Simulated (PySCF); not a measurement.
# Run report: C4H8OSi, NMR shielding calculation

C4H8OSi, computed with GIAO PBE0/6-311G** NMR shielding, non-relativistic, gas phase (PySCF 2.14.0).

The geometry comes from this level: GFN2-xTB. Figures and captions count atoms from 1; the log counts them from 0 in places.

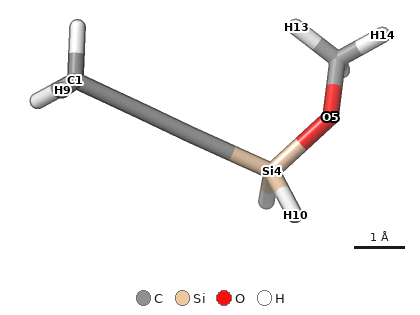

**Figure 1.** The input geometry (stick view, seen at a tilt; atoms are numbered from 1 in the order of the input). Bond lengths as drawn: C–C 1.21 to 1.45 Å, C–H 1.09 Å, C–O 1.39 Å, C–Si 1.85 Å, H–Si 1.46 to 1.47 Å and O–Si 1.63 Å.

### Summary

```csv
quantity,value
outcome,converged
total energy,−521.590843 hartree
HOMO,−7.63 eV
LUMO,−0.08 eV
dipole moment,2.32 D
"isotropic shielding, C",78.2 to 184.7 ppm
"isotropic shielding, Si",398.8 ppm
"isotropic shielding, O",332.5 ppm
"isotropic shielding, H",26.9 to 30.1 ppm
hardware,"1 CPU thread, shared host"
wall time,21 s
peak memory,0.82 GiB
```

Settings chosen away from the usual ones: PBE0/6-311G**.

### Input
```
{"job": {"kind": "nmr", "xc": "PBE0", "basis": "6-311G**", "pop": true}, "charge": 0, "multiplicity": 1}
C      3.104815     0.245860     0.234190
C      1.762358    -0.248921     0.020148
C      0.646744    -0.669876    -0.157532
Si    -1.077489    -1.284051    -0.439686
O     -2.125773    -0.068673    -0.699749
C     -2.433027     1.015927     0.114940
H      3.590919    -0.325415     1.025082
H      3.076229     1.296570     0.523303
H      3.687686     0.147803    -0.681623
H     -1.224599    -1.981853    -1.708579
H     -1.444090    -2.059634     0.754326
H     -2.875866     0.684407     1.058468
H     -1.537553     1.602305     0.338225
H     -3.151030     1.645078    -0.413634
```

The first line tells a small driver script what to run in PySCF; the rest is the geometry in Å.

Run as:
```bash
OMP_NUM_THREADS=1 python <driver script> task.json out
```

### The program's output
```
coarse grid: 12016 points
cycle   1  E = -521.4834060619  dE =  6.347e-01  |g| = 7.319e-01  |ddm| = 2.981e+00
cycle   2  E = -521.3554679422  dE =  1.279e-01  |g| = 1.102e+00  |ddm| = 1.489e+00
cycle   3  E = -521.5836069476  dE = -2.281e-01  |g| = 1.354e-01  |ddm| = 1.002e+00
cycle   4  E = -521.5870331660  dE = -3.426e-03  |g| = 5.409e-02  |ddm| = 1.366e-01
cycle   5  E = -521.5875165203  dE = -4.834e-04  |g| = 3.504e-02  |ddm| = 5.679e-02
cycle   6  E = -521.5878078228  dE = -2.913e-04  |g| = 4.478e-03  |ddm| = 2.381e-02
cycle   7  E = -521.5878125980  dE = -4.775e-06  |g| = 7.717e-04  |ddm| = 5.186e-03
final grid: 110944 points
cycle   8  E = -521.5908260160  dE = -2.371e-05  |g| = 9.539e-03  |ddm| = 2.610e-02
cycle   9  E = -521.5908119116  dE =  1.410e-05  |g| = 1.299e-02  |ddm| = 1.354e-02
cycle  10  E = -521.5908426718  dE = -3.076e-05  |g| = 1.580e-03  |ddm| = 8.803e-03
cycle  11  E = -521.5908431747  dE = -5.029e-07  |g| = 3.015e-04  |ddm| = 1.249e-03
cycle  12  E = -521.5908431797  dE = -5.086e-09  |g| = 2.563e-04  |ddm| = 3.378e-04
cycle  13  E = -521.5908431960  dE = -1.630e-08  |g| = 2.284e-05  |ddm| = 1.732e-04
cycle  14  E = -521.5908431962  dE = -1.264e-10  |g| = 5.955e-06  |ddm| = 2.937e-05
```

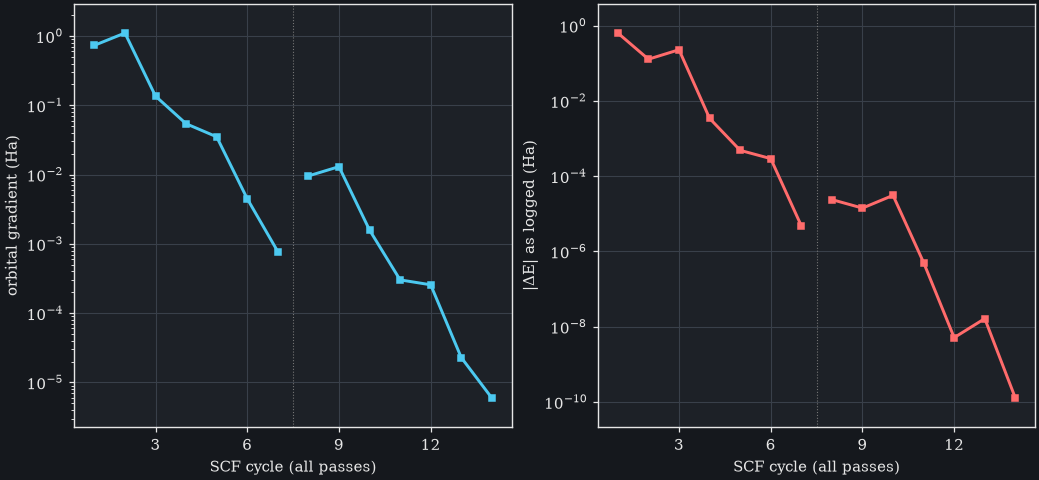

**Figure 2.** Convergence of the self-consistent field: orbital gradient and size of the energy change against the SCF cycle. The dotted line marks the change from a coarse to the final integration grid. The first 7 cycles use a coarse grid, the final grid takes over at cycle 8, and the field converges after 14 cycles in all.

```
converged SCF energy = -521.5908431962

GIAO shielding tensors (ppm)
atom      isotropic    diamagn.    paramagn.     s11        s22        s33       span
  0 C      184.695     242.634     -57.940    176.326    176.742    201.016     24.690
  1 C       78.227     274.140    -195.913    -17.543     -9.821    262.046    279.590
  2 C      107.313     266.090    -158.777     21.490     29.559    270.889    249.399
  3 Si     398.783     879.022    -480.240    357.823    371.534    466.991    109.168
  4 O      332.461     394.475     -62.014    270.384    347.364    379.636    109.252
  5 C      138.143     245.200    -107.057    111.582    114.681    188.165     76.582
  6 H       30.044      27.782       2.262     25.222     28.387     36.524     11.302
  7 H       30.042      29.017       1.025     25.262     28.569     36.295     11.033
  8 H       30.051      27.739       2.312     25.211     28.313     36.628     11.416
  9 H       26.993      29.648      -2.656     23.229     25.562     32.187      8.958
 10 H       26.855      29.906      -3.051     23.311     25.676     31.579      8.268
 11 H       28.523      29.705      -1.182     24.951     26.135     34.483      9.532
 12 H       28.225      31.621      -3.396     23.799     27.455     33.422      9.623
 13 H       28.121      28.929      -0.808     24.008     26.041     34.315     10.307
```

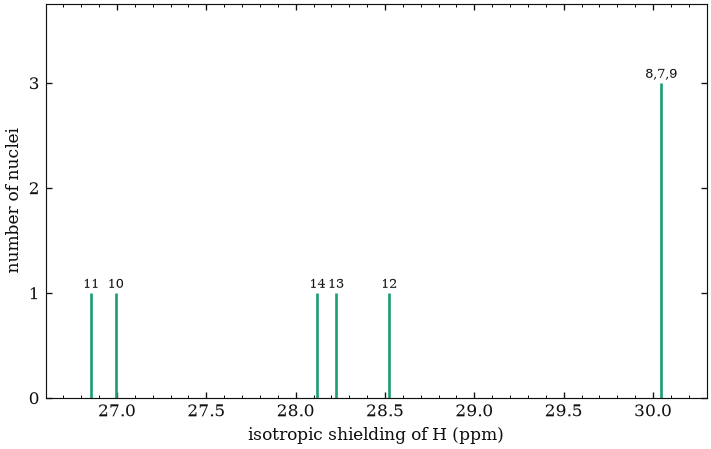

**Figure 3.** Isotropic shieldings of the hydrogen nuclei in this fixed geometry, labelled by atom number; shielding grows to the right, so chemical shift grows to the left. The least shielded is H11 (26.9 ppm), the most shielded H9 (30.1 ppm).

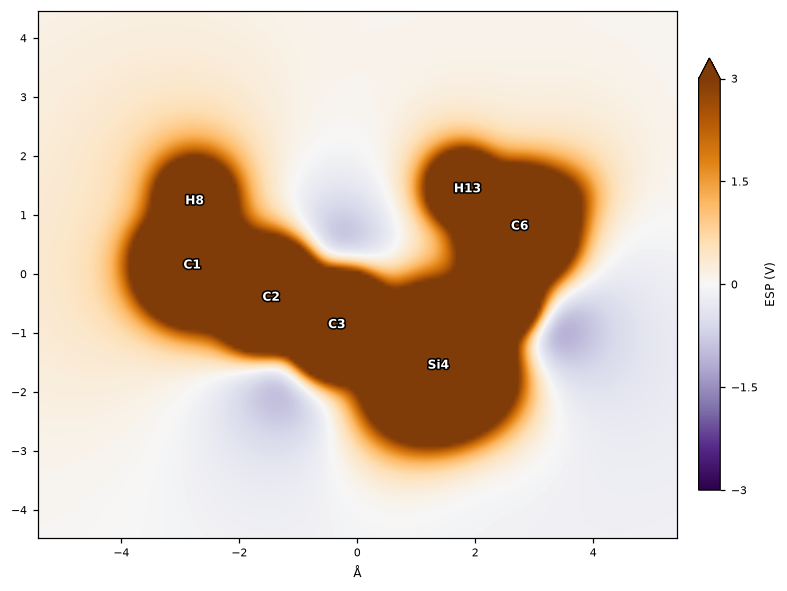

**Figure 4.** Molecular electrostatic potential on the plane of atoms C2, C1 and H8. Atoms in the plane: C, Si and H.

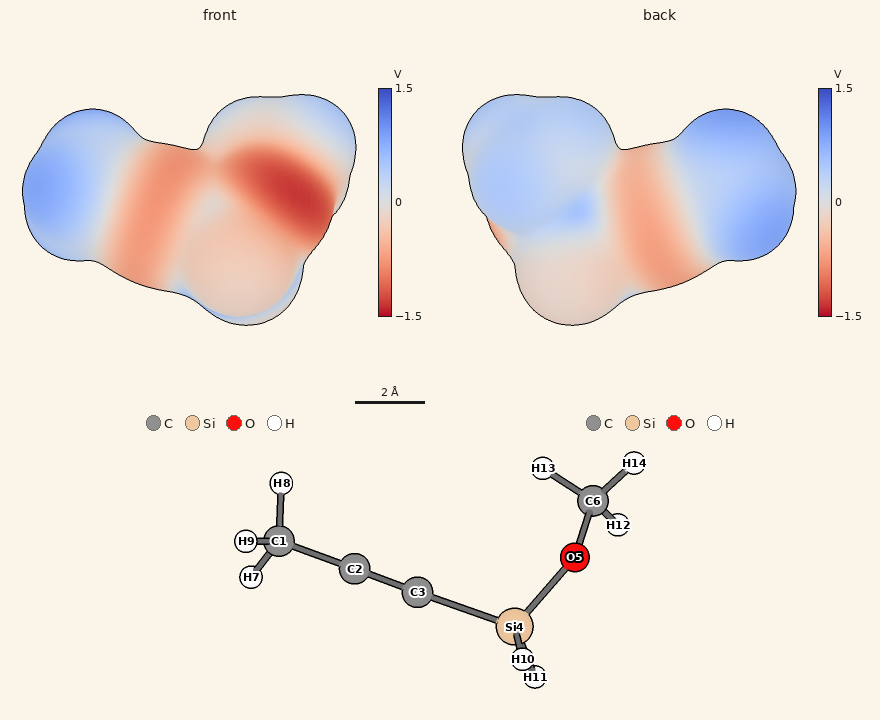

**Figure 5.** The electrostatic potential painted on the density surface at 0.001 e/bohr³, seen at a tilt and from behind; the colour scale runs from red (negative) to blue (positive). The bare structure is drawn below in the same view. A positive charge is drawn to the negative regions and a negative charge to the positive ones.

Hardware used: one thread of Arm Neoverse V1. The machine was shared with other jobs.
